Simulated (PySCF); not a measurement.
# Run report: Co⁻, atomic calculation

- system: Co⁻, configuration 1s2 2s2 2p6 3s2 3p6 3d8 4s2, multiplicity 3.
- method: unrestricted HF, aug-cc-pVTZ-DK, spin-free X2C-1e, Gaussian nucleus (PySCF)

### The input
```python
from pyscf import gto, scf, dft, mp, cc
import basis_set_exchange as bse
mol = gto.M(atom="Co 0 0 0", charge=-1, spin=2, symmetry="D2h",
            basis=gto.basis.parse(bse.get_basis("aug-cc-pVTZ-DK", elements=["Co"], fmt="nwchem")),
            nucmod="G")
mf = scf.UHF(mol).sfx2c1e()
mf.irrep_nelec = {'Ag': (6, 4), 'B1g': (1, 1), 'B2g': (1, 1), 'B3g': (1, 1), 'B1u': (2, 2), 'B2u': (2, 2), 'B3u': (2, 2)}
mf.kernel()
```

The script is an equivalent of what the driver set up; the driver started from orbitals of its own, so the log can be shorter than this script's would be, and it computed the properties (radii, ⟨L²⟩, response) afterwards. It held the occupations shell by shell, which the script's counts by irreducible representation don't always enforce.

### The program's output (extracts)
```
damping factor = 0
level_shift factor = 0
DIIS = <class 'pyscf.scf.diis.CDIIS'>
diis_start_cycle = 1
diis_space = 10
diis_damp = 0
SCF conv_tol = 1e-09
SCF conv_tol_grad = None
number electrons alpha = 15  beta = 13
cycle= 1 E= -1391.80620901419  delta_E= -0.00666  |g|= 0.0322  |ddm|= 0.0327
cycle= 2 E= -1391.80635920043  delta_E= -0.00015  |g|= 0.00611  |ddm|= 0.0064
cycle= 3 E= -1391.80636735718  delta_E= -8.16e-06  |g|= 0.00404  |ddm|= 0.00711
cycle= 4 E= -1391.80637077554  delta_E= -3.42e-06  |g|= 0.00103  |ddm|= 0.00383
cycle= 5 E= -1391.80637252498  delta_E= -1.75e-06  |g|= 0.000305  |ddm|= 0.00437
cycle= 6 E= -1391.8063727683  delta_E= -2.43e-07  |g|= 0.000109  |ddm|= 0.00381
cycle= 7 E= -1391.80637287036  delta_E= -1.02e-07  |g|= 6.66e-05  |ddm|= 0.00366
cycle= 8 E= -1391.806372956  delta_E= -8.56e-08  |g|= 4.55e-05  |ddm|= 0.00434
cycle= 9 E= -1391.80637303894  delta_E= -8.29e-08  |g|= 1.34e-05  |ddm|= 0.00815
cycle= 10 E= -1391.80637304523  delta_E= -6.3e-09  |g|= 2.49e-06  |ddm|= 0.00289
cycle= 11 E= -1391.80637304525  delta_E= -1.71e-11  |g|= 2.12e-07  |ddm|= 0.000165
converged SCF energy = -1391.80637304525  <S^2> = 2.1230846  2S+1 = 3.0809639
```

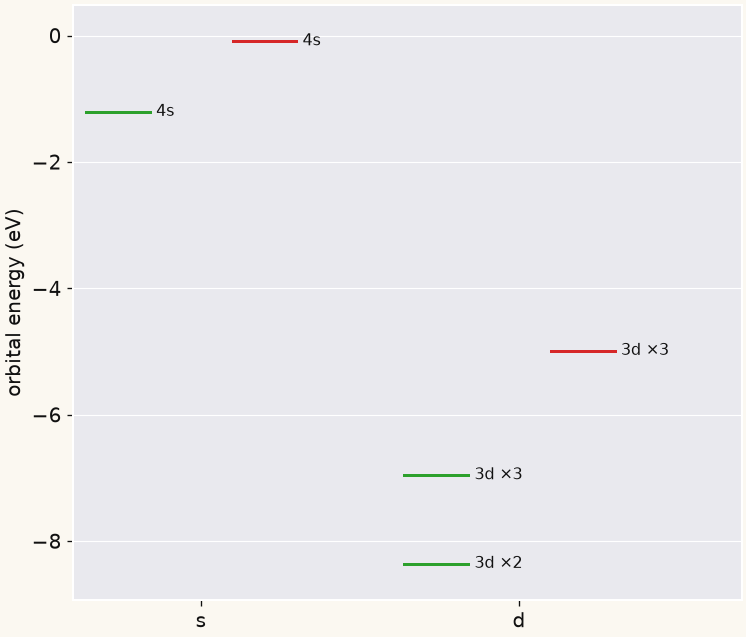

*Orbital energies of the mean field, from the top down to −8.36 eV, by angular momentum, α spin at the left of each column and β at the right; ×n counts the orbitals under one label.*

The highest filled orbital is 4s β at −0.0893 eV, the lowest empty one p β at 3.34 eV.

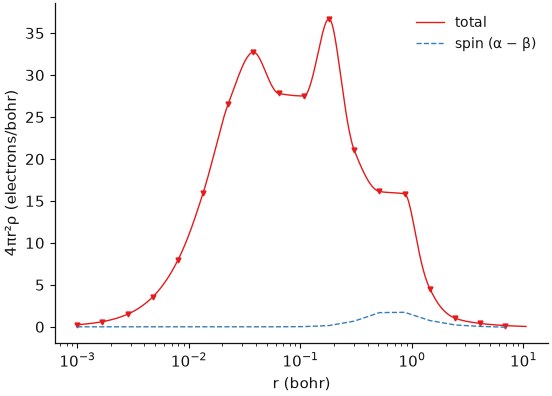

*Spherically averaged radial density 4πr²ρ of the mean field and its spin part; markers are the stored points, which are sparse, and the line is a monotone interpolation between them.*

The largest stored value is 36.7 electrons/bohr at r = 0.18 bohr. Root-mean-square radii of the shells: 2p 0.249, 2s 0.276, 3s 0.836, 3p 0.899, 3d 1.32, 4s 5.50 bohr.

### Key numbers

| quantity | value |
| --- | --- |
| outcome | converged |
| total energy | −1391.8064 hartree |
| ⟨S²⟩ | 2.123 |
| ⟨L²⟩ | 12.04 |
| SCF iterations | 11 |
| hardware | 1 CPU thread, shared host |
| CPU time | 20 s (integrals apart) |

### Remarks

To bear in mind: unstable response matrix: no polarizability.
